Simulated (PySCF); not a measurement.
# 3-methyl-1,2-oxathiolane 2,2-dioxide (C4H8O3S): a tour of settings, part 2 of 2

PySCF 2.14.0. Atoms count from 0. Earlier steps stand in the parts before.

### 6 Excited states and response: OLYP/IGLO-II

What the job is given:

```
{"job": {"kind": "uv", "xc": "OLYP", "basis": "IGLO-II", "nstates": 25, "ntriplets": 2, "tda": true}, "charge": 0, "multiplicity": 1}
C      1.768939    -0.030633    -0.731358
C      0.643566    -0.236658     0.254289
C     -0.527861    -1.055167    -0.263921
C     -1.795256    -0.327306     0.204816
O     -1.585559     1.046793    -0.019789
S     -0.136017     1.389620     0.631139
O      0.429507     2.484704    -0.082117
O     -0.277250     1.507792     2.049339
H      1.394748     0.485713    -1.612057
H      2.547447     0.585572    -0.289628
H      2.200536    -0.984524    -1.030858
H      0.997568    -0.590799     1.220295
H     -0.511993    -1.067420    -1.355367
H     -0.513470    -2.082123     0.099005
H     -1.962921    -0.494499     1.275839
H     -2.679583    -0.622121    -0.361037
```

Method: TDA OLYP/IGLO-II, vertical, gas phase, core orbitals frozen in the response.

Log:

```text
coarse grid: 14192 points
cycle   1  E = -780.6649547853  dE =  1.731e+00  |g| = 1.366e+00  |ddm| = 3.509e+00
cycle   2  E = -779.1684651177  dE =  1.496e+00  |g| = 3.136e+00  |ddm| = 3.236e+00
cycle   3  E = -780.9433034452  dE = -1.775e+00  |g| = 4.667e-01  |ddm| = 2.633e+00
cycle   4  E = -780.9844467099  dE = -4.114e-02  |g| = 2.277e-01  |ddm| = 5.417e-01
cycle   5  E = -780.9927906028  dE = -8.344e-03  |g| = 8.934e-02  |ddm| = 1.830e-01
cycle   6  E = -780.9943105765  dE = -1.520e-03  |g| = 2.382e-02  |ddm| = 7.825e-02
cycle   7  E = -780.9944134818  dE = -1.029e-04  |g| = 8.284e-03  |ddm| = 2.162e-02
cycle   8  E = -780.9944260411  dE = -1.256e-05  |g| = 3.493e-03  |ddm| = 8.475e-03
cycle   9  E = -780.9944280217  dE = -1.981e-06  |g| = 1.322e-03  |ddm| = 3.183e-03
final grid: 133184 points
cycle  10  E = -781.0340165369  dE = -2.320e-04  |g| = 2.400e-02  |ddm| = 5.958e-02
cycle  11  E = -781.0337002686  dE =  3.163e-04  |g| = 4.659e-02  |ddm| = 4.805e-02
cycle  12  E = -781.0341038187  dE = -4.036e-04  |g| = 6.810e-03  |ddm| = 3.656e-02
cycle  13  E = -781.0341120136  dE = -8.195e-06  |g| = 2.324e-03  |ddm| = 5.712e-03
cycle  14  E = -781.0341128405  dE = -8.269e-07  |g| = 1.160e-03  |ddm| = 2.263e-03
cycle  15  E = -781.0341130963  dE = -2.559e-07  |g| = 1.596e-04  |ddm| = 8.679e-04
cycle  16  E = -781.0341131005  dE = -4.128e-09  |g| = 8.285e-05  |ddm| = 1.593e-04
cycle  17  E = -781.0341131017  dE = -1.210e-09  |g| = 1.916e-05  |ddm| = 6.494e-05
cycle  18  E = -781.0341131017  dE = -6.003e-11  |g| = 7.494e-06  |ddm| = 2.012e-05
converged SCF energy = -781.0341131017

Static polarisability (au): isotropic 68.849, principal 60.341 71.236 74.970

Singlet excitations
state   eV       nm        f      main configurations
  1   7.0010    177.1   0.00477   H->L 0.96
  2   7.1702    172.9   0.00419   H->L+1 0.95
  3   7.3337    169.1   0.01217   H-1->L 0.96
  4   7.5210    164.9   0.00239   H-1->L+1 0.91
  5   7.6247    162.6   0.00136   H->L+2 0.88
  6   7.7302    160.4   0.00475   H-2->L 0.92
  7   7.8071    158.8   0.00049   H->L+3 0.74
  8   7.9103    156.7   0.00734   H-2->L+1 0.87, H-1->L+2 0.10
  9   7.9990    155.0   0.00456   H-1->L+2 0.69, H-1->L+3 0.16
 10   8.0851    153.3   0.02156   H-1->L+3 0.51, H->L+4 0.33
 11   8.1301    152.5   0.00534   H->L+4 0.38, H-3->L 0.29, H-1->L+3 0.17
 12   8.2638    150.0   0.01412   H-3->L 0.49, H->L+5 0.15, H->L+4 0.13
 13   8.3028    149.3   0.01108   H->L+5 0.74, H-3->L 0.10
 14   8.3792    148.0   0.00180   H-2->L+2 0.43, H-3->L+1 0.22, H-2->L+3 0.18
 15   8.4057    147.5   0.00374   H-3->L+1 0.58, H-2->L+2 0.22
 16   8.4591    146.6   0.00173   H-4->L 0.68, H-2->L+3 0.21
 17   8.5067    145.7   0.02675   H-1->L+4 0.51, H-1->L+5 0.21, H-2->L+2 0.11
 18   8.5292    145.4   0.00345   H-2->L+3 0.43, H-4->L 0.25, H-1->L+5 0.11
 19   8.6318    143.6   0.00814   H->L+6 0.91
 20   8.6808    142.8   0.02633   H-4->L+1 0.80
 21   8.7540    141.6   0.01014   H-1->L+5 0.32, H-3->L+2 0.25, H-2->L+4 0.10
 22   8.8245    140.5   0.00840   H->L+7 0.80, H-2->L+4 0.08
 23   8.8349    140.3   0.00766   H-2->L+4 0.61, H-3->L+2 0.10, H->L+8 0.10
 24   8.8888    139.5   0.01289   H->L+8 0.55, H-3->L+2 0.13
 25   8.9405    138.7   0.04068   H-3->L+2 0.44, H->L+8 0.24

Triplet excitations (Tamm-Dancoff, eV): 6.8566 6.9882
```

Wall time 71 s (1 thread of Arm Neoverse V1, shared host); peak memory 0.74 GiB.

The orbitals next to the gap, with their largest atomic shares:

```tsv
orbital	eV	atoms
HOMO−3	-7.98	O4 25 %, O7 22 %, O6 18 %
HOMO−2	-7.48	O6 53 %, C1 12 %, S5 11 %
HOMO−1	-7.09	O7 55 %, S5 10 %, C1 9 %
HOMO	-6.74	O7 32 %, O4 30 %, O6 28 %
LUMO	0.18	H13 25 %, H11 17 %, C2 9 %
LUMO+1	0.34	H15 19 %, S5 15 %, H11 11 %
LUMO+2	0.82	H12 18 %, C1 11 %, S5 11 %
```

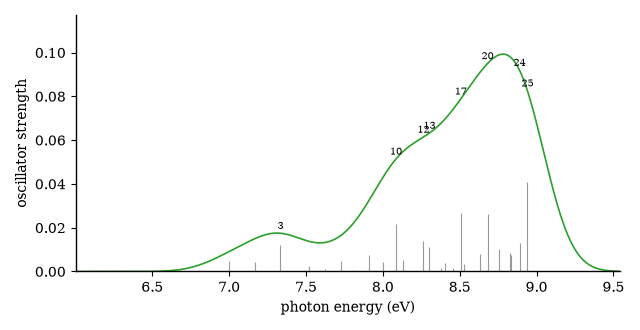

Absorption spectrum from the 25 singlet states computed; above the last one it falls off for lack of states. Lines are broadened to a width of 0.40 eV (Gaussian).

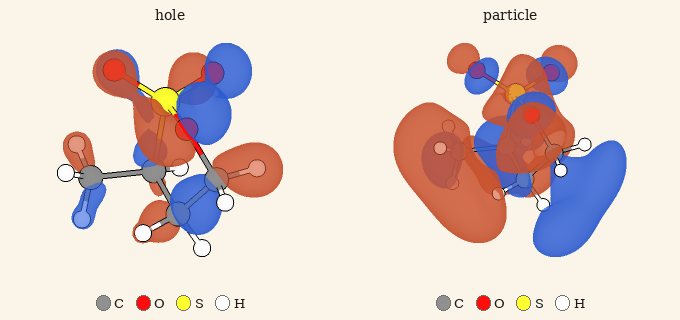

Leading natural transition orbitals of singlet state 25: the electron leaves the hole (left) for the particle orbital (right).

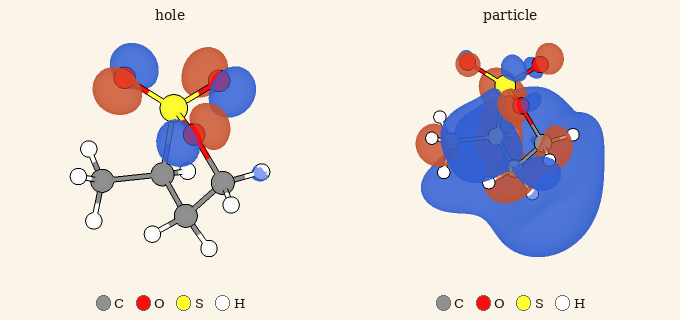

Leading natural transition orbitals of singlet state 1: the electron leaves the hole (left) for the particle orbital (right).

Ground-state properties from the same run:

```tsv
property	computed
dipole moment (D)	5.04
polarisability (Å³)	10.20
HOMO–LUMO gap (eV)	6.93
−ε(HOMO) (eV)	6.74
```

The fields below are evaluated on a grid from the run's orbitals.

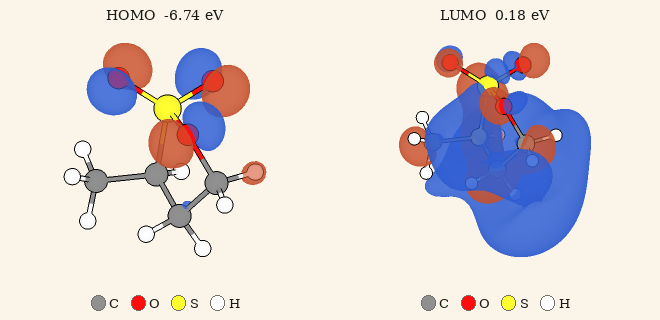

OLYP/IGLO-II orbitals near the gap, drawn at the value that encloses 70 % of each; the two colours are the two signs.

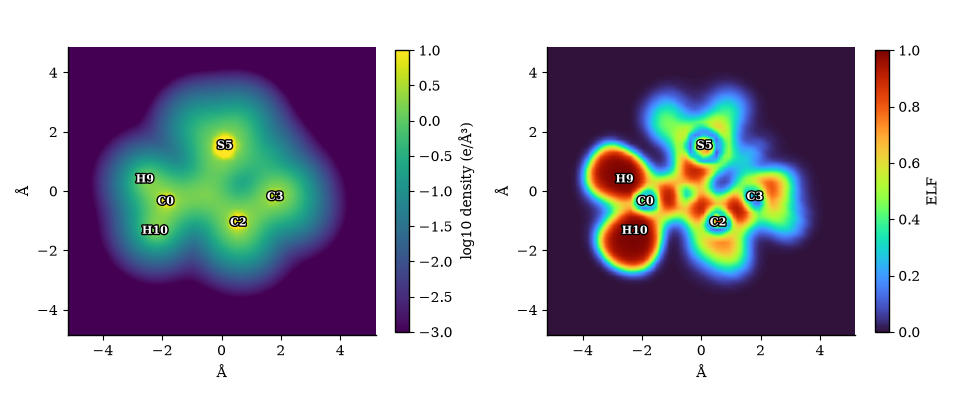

Density (left) and ELF (right) in a plane through or near 6 of the atoms.

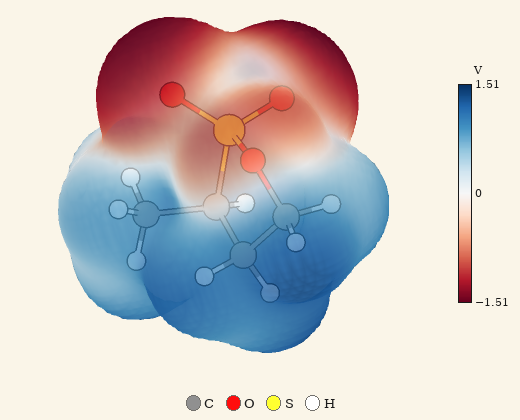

Electrostatic potential on the surface of density 0.002 e/bohr³; red is low, blue high. It runs from -1.51 V near O7 to 1.32 V near H13.

### 7 Comparing the runs: NMR shifts

Isotropic shieldings (ppm) of some atoms, chosen among heavy atoms and hydrogens apart, with basis size and wall time:

```tsv
run	C3	H11	H12	O7	O6	O4	S5	functions	time
PBE0/6-31++G** in tetrahydrofuran	137.1	28.38	29.69	139.1	150.8	154.5	201	196	36 s
B97-D/pcSseg-1	116.6	28.84	30.05	86.8	102.8	132.7	143	183	54 s
```

### 8 Results

What follows sums up all 2 parts.

```
                                                                  quantity                                                                                        value
                      shieldings of C, H (PBE0/6-31++G**, tetrahydrofuran)  C3 137.1, C1 140.1, C2 162.2, C0 180.9, H15 27.3, H14 27.7, H11 28.4, H13 29.1 ppm and more
                                largest coupling of the table (PBE0/3-21G)                                                                     1J(C,H) C3–H15, 116.1 Hz
                                             lowest singlet (OLYP/IGLO-II)                                                                  7.00 eV (177 nm), f = 0.005
                                  brightest single state of those computed                                                                 state 25, 8.94 eV, f = 0.041
                                                            lowest triplet                                                                                      6.86 eV
potential on the surface of density 0.002 e/bohr³, 1st and 99th percentile                                                                           -1.51 V and 1.32 V
                                              range of the shielding of S5                                                                               143 to 201 ppm
                                             property runs in this session                                              5, of which 1 failed and 0 gave unsound results
```

In words: Single values in the summary come from the first sound run of each kind (PBE0/6-31++G**; PBE0/3-21G; OLYP/IGLO-II), which need not be the best level. At PBE0/6-31++G**: Shielding is most anisotropic at O4 (span 244 ppm, paramagnetic term -251 ppm). The basis of PBE0/3-21G has no polarisation functions, so its couplings are far from converged. Of the pairs tabulated at PBE0/3-21G, C3–H15 couples most strongly (116.1 Hz; Fermi contact 114.6 Hz). Couplings across rotatable bonds belong to this one conformer; where others are populated, the observed values are averages. The lowest singlet, at 7.00 eV, is HOMO→LUMO 0.96 and is weak; of the 25 states computed, the strongest absorption comes from state 25 at 8.94 eV (the last computed, so partners may be missing). The lowest triplet lies 0.14 eV below the lowest singlet. At OLYP/IGLO-II, states above −ε(HOMO) (6.74 eV) lie where TDDFT describes them poorly and they hang on the basis; all those computed, the lowest too, are among them. The lowest singlet moves an electron between orbitals on different atoms, a charge-transfer state, which OLYP without long-range exact exchange places too low; its energy and rank are unsure. The basis of OLYP/IGLO-II has no diffuse functions, so Rydberg states are missing and the high states are unreliable. Couplings from bases without tight functions are rough.
